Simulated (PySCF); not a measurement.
**Excited-state calculation, with input and output: C2H9FGeSi**

- system: C2H9FGeSi, SMILES C[Si](C)(F)[GeH3]
- method: TDDFT PBE0/def2-SVPD, vertical, gas phase, core orbitals frozen in the response (PySCF 2.14.0)

The geometry comes from this level: PBE0-D3(BJ)/def2-SVP.

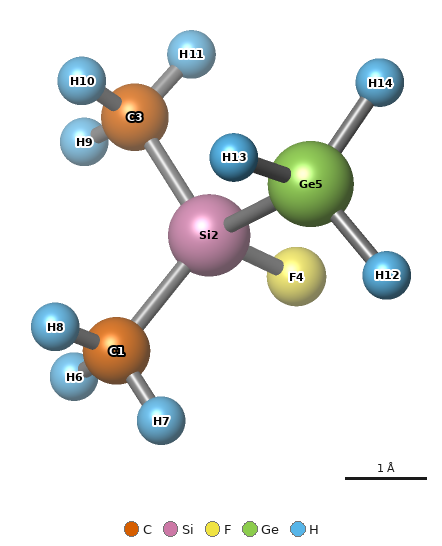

The input geometry (ball-and-stick view, seen at a tilt; atoms are numbered from 1 in the order of the input). Sticks mark near contacts. Bond lengths as drawn: C–H 1.10 Å, C–Si 1.87 Å, F–Si 1.64 Å, Ge–H 1.54 Å and Ge–Si 2.38 Å.

## Key numbers

- outcome: converged
- total energy: −2546.995679 hartree
- HOMO: −7.83 eV
- LUMO: 0.19 eV
- dipole moment: 2.04 D
- mean polarisability: 85.52 a.u.
- vertical ionisation energy: 9.74 eV
- lowest singlet excitation: 6.82 eV
- hardware: 1 CPU thread, shared host
- wall time: 2 min
- peak memory: 0.93 GiB

## Notes

Spin–orbit coupling is left out, which matters for the heavy atoms.

## Input
```
{"job": {"kind": "uv", "xc": "PBE0", "basis": "def2-SVPD", "ip": true}, "charge": 0, "multiplicity": 1}
C     -1.221517    -1.364273    -0.128390
Si    -0.224444     0.215044    -0.118294
C     -0.870413     1.435591     1.139236
F     -0.369263     0.903760    -1.600802
Ge     2.094502    -0.218936     0.219350
H     -2.279571    -1.149091    -0.348081
H     -0.849445    -2.069095    -0.887090
H     -1.169594    -1.859942     0.854051
H     -1.954157     1.591514     1.020260
H     -0.688319     1.064238     2.160772
H     -0.366790     2.408847     1.038332
H      2.693368    -1.038157    -0.939901
H      2.300819    -1.026454     1.518939
H      2.900441     1.088373     0.350739
```

The first line tells a small driver script what to run in PySCF; the rest is the geometry in Å.

Launch command:
```bash
OMP_NUM_THREADS=1 python <driver script> task.json out
```

## The program's output
```
coarse grid: 51736 points
cycle   1  E = -2546.9151462307  dE = -5.635e-01  |g| = 6.694e-01  |ddm| = 4.523e+00
cycle   2  E = -2546.8500454796  dE =  6.510e-02  |g| = 9.205e-01  |ddm| = 1.359e+00
cycle   3  E = -2546.9934018848  dE = -1.434e-01  |g| = 1.124e-01  |ddm| = 8.253e-01
cycle   4  E = -2546.9955608132  dE = -2.159e-03  |g| = 2.241e-02  |ddm| = 1.215e-01
cycle   5  E = -2546.9956680937  dE = -1.073e-04  |g| = 4.959e-03  |ddm| = 3.271e-02
cycle   6  E = -2546.9956762411  dE = -8.147e-06  |g| = 7.190e-04  |ddm| = 1.210e-02
final grid: 107336 points
cycle   7  E = -2546.9956790464  dE = -1.043e-07  |g| = 6.690e-04  |ddm| = 5.813e-03
cycle   8  E = -2546.9956790605  dE = -1.407e-08  |g| = 6.688e-04  |ddm| = 2.328e-03
cycle   9  E = -2546.9956791607  dE = -1.002e-07  |g| = 5.199e-05  |ddm| = 1.105e-03
cycle  10  E = -2546.9956791611  dE = -4.075e-10  |g| = 6.630e-06  |ddm| = 6.509e-05
```

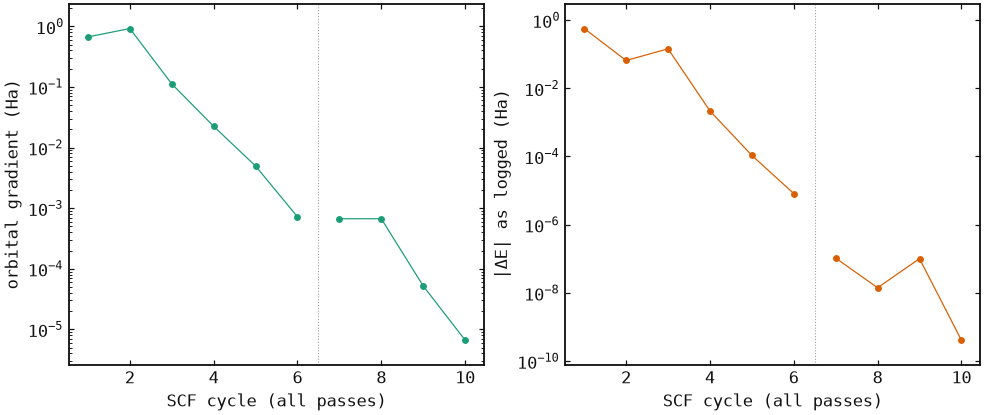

Convergence of the self-consistent field: orbital gradient and size of the energy change against the SCF cycle. The dotted line marks the change from a coarse to the final integration grid. The first 6 cycles use a coarse grid, the final grid takes over at cycle 7, and the field converges after 10 cycles in all.

```
converged SCF energy = -2546.9956791611

Static polarisability (au): isotropic 85.515, principal 74.003 84.713 97.830

Singlet excitations
state   eV       nm        f      main configurations
  1   6.8237    181.7   0.02616   H->L+1 0.97
  2   6.9620    178.1   0.09532   H->L 0.98
  3   7.2224    171.7   0.05963   H->L+2 0.95
  4   7.8047    158.9   0.17146   H->L+3 0.94
  5   7.8272    158.4   0.01040   H-1->L+1 0.96
  6   8.1012    153.0   0.10124   H-1->L 0.93
  7   8.1758    151.6   0.18788   H->L+4 0.91
  8   8.2741    149.8   0.00987   H->L+6 0.58, H->L+5 0.35
  9   8.3482    148.5   0.09921   H-1->L+2 0.89
 10   8.4610    146.5   0.00123   H-3->L+1 0.76, H-2->L+2 0.20

Triplet excitations (Tamm-Dancoff, eV): 5.9992 6.4028 6.6894 7.0281
Vertical ionisation energy (delta-SCF) = 9.7367 eV
```

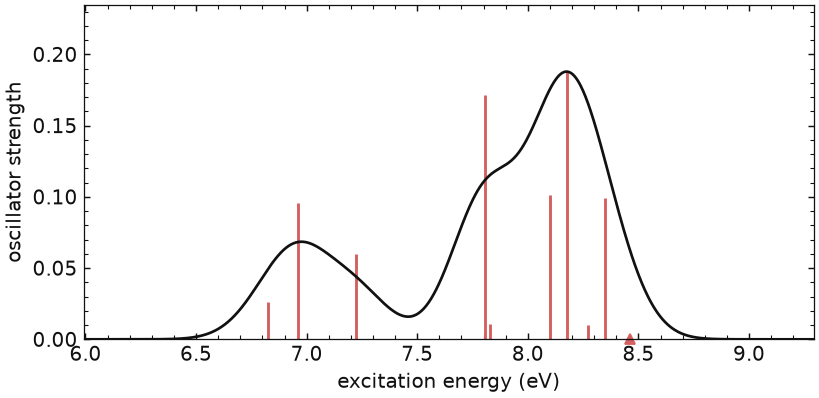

Computed excitations as sticks (degenerate states added up, dark ones marked on the axis), with a Gaussian envelope of 0.35 eV full width at half maximum, scaled to the tallest. Of the 10 states the lowest lies at 6.82 eV (f = 0.026); the strongest line is at 8.18 eV, or 152 nm (f = 0.188).

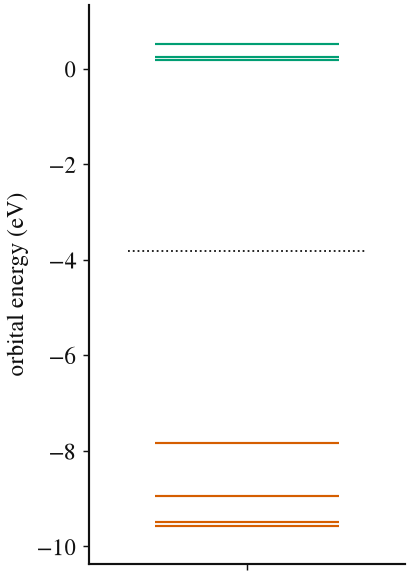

Orbital energies near the frontier; the dotted line parts filled from empty levels, and levels within 0.02 eV of each other stand side by side. Highest filled −7.83 eV, lowest empty 0.19 eV, 8.02 eV apart.

Hardware used: one thread of Arm Neoverse V2. The machine was shared with other jobs.
